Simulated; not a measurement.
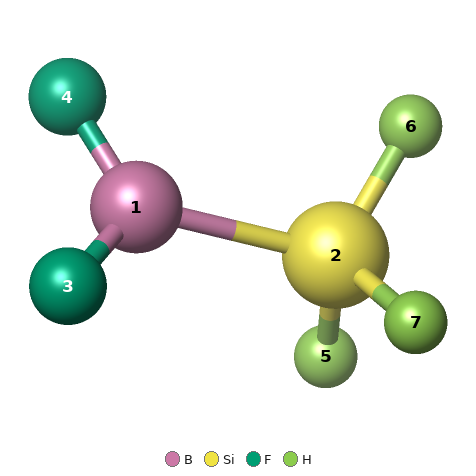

Atoms carry their numbers in the input. Computed geometry: PBE0-D4/def2-TZVP optimisation.

List the bonds and their lengths.

```csv
bond,length (Å)
B1–Si2,2.034
B1–F3,1.320
B1–F4,1.319
Si2–H5,1.488
Si2–H6,1.485
Si2–H7,1.485
```

A run of the PBE0-D4/def2-TZVP relaxation behind this (7 atoms in its input) took 12 s of wall time on 4 threads of Arm Neoverse V1. The host was shared with other jobs. The program was a development build.
